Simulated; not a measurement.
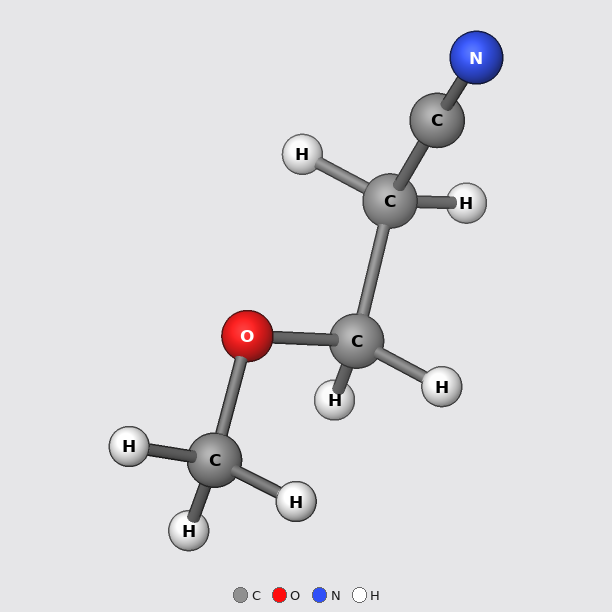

The picture shows the input geometry.

Input file:

```yaml
crystal:
  periodic: [false, false, false]
  atoms:
    - {symbol: C, position_ang: [-0.098609, -2.026722, 0.351454]}
    - {symbol: O, position_ang: [-0.530060, -0.760280, -0.069968]}
    - {symbol: C, position_ang: [0.524909, 0.136391, -0.244470]}
    - {symbol: C, position_ang: [-0.056828, 1.495405, -0.592537]}
    - {symbol: C, position_ang: [-0.804513, 2.080937, 0.508969]}
    - {symbol: N, position_ang: [-1.375918, 2.551052, 1.388099]}
    - {symbol: H, position_ang: [-0.983990, -2.651449, 0.463597]}
    - {symbol: H, position_ang: [0.423798, -1.970683, 1.315611]}
    - {symbol: H, position_ang: [0.573859, -2.488222, -0.384760]}
    - {symbol: H, position_ang: [1.134918, 0.208355, 0.667744]}
    - {symbol: H, position_ang: [1.184569, -0.187769, -1.063728]}
    - {symbol: H, position_ang: [0.748169, 2.181762, -0.868794]}
    - {symbol: H, position_ang: [-0.719806, 1.396522, -1.456218]}
basis:
  gaussian: {orbitals: "6-31G*"}
hamiltonian: {xc: {name: r2SCAN}}
md: {timestep: 2 fs, n_steps: 20, ensemble: nve, temperature: 500, initial_velocities: maxwell_boltzmann, seed: 945}
```

Command:

```sh
dft run in.yaml --threads 4 --pin off --events-out ev --progress --plain --max-ram 10444MiB
```

Output (its end):

```
mean field -7792.84911526 eV, -286.3819228029 hartree, gradient 8.8e-6 eV, S^2 0.000000; 1 other end points of the search recorded, 0 dependent functions left out
the calculation of the forces begins
reference -7792.84912227 eV, -286.3819230606 hartree; 23, 23 occupied and 81, 81 virtual orbitals, 1283 factors
md step    20: t =    40.00 fs  T =   173.4 K  F+E_penalty+E_count = -7792.84911526 eV  E_kin = 0.246594 eV  conserved = -7792.60252129 eV  (52 SCF iters)
Total energy: -7792.84912227 eV, -286.3819230606 hartree
Atom 0 at    -0.093119    -2.090473     0.373598 Å, force    -1.006573     0.878641    -0.333593 eV/Å
Atom 1 at    -0.464387    -0.829361    -0.188599 Å, force    -0.122490    -0.254880     0.223428 eV/Å
Atom 2 at     0.531136     0.130283    -0.259532 Å, force     3.014837    -0.664273    -0.741997 eV/Å
Atom 3 at    -0.091259     1.471468    -0.530579 Å, force     1.104450     0.381997     2.874971 eV/Å
Atom 4 at    -0.827401     2.093892     0.590836 Å, force     0.958166    -0.373413    -1.421227 eV/Å
Atom 5 at    -1.408022     2.704948     1.381860 Å, force    -0.546339     0.358984     0.918086 eV/Å
Atom 6 at    -1.027864    -2.487390     0.730402 Å, force    -0.565154    -0.589418    -0.106674 eV/Å
Atom 7 at     0.494634    -1.974374     1.257219 Å, force     1.037804     0.252782     0.700827 eV/Å
Atom 8 at     0.365277    -2.752485    -0.348666 Å, force     0.348859    -0.264452    -0.343620 eV/Å
Atom 9 at     1.242624     0.116809     0.661468 Å, force    -1.202013     0.172993    -1.077213 eV/Å
Atom 10 at     1.280250    -0.016187    -1.186769 Å, force    -1.304635    -0.153996     1.548472 eV/Å
Atom 11 at     0.664361     2.110904    -0.939339 Å, force     0.873327     0.938993     0.374462 eV/Å
Atom 12 at    -0.710629     1.412469    -1.329418 Å, force    -2.590240    -0.683958    -2.615921 eV/Å
Dipole moment:     0.581440    -0.543843    -0.448015 e Å
```

The run converged.

Time and hardware: the calculation behind this (13 atoms in its input) took 19 s on 4 threads of Intel Xeon 6975P-C. The host was shared with other jobs. The program was a development build.
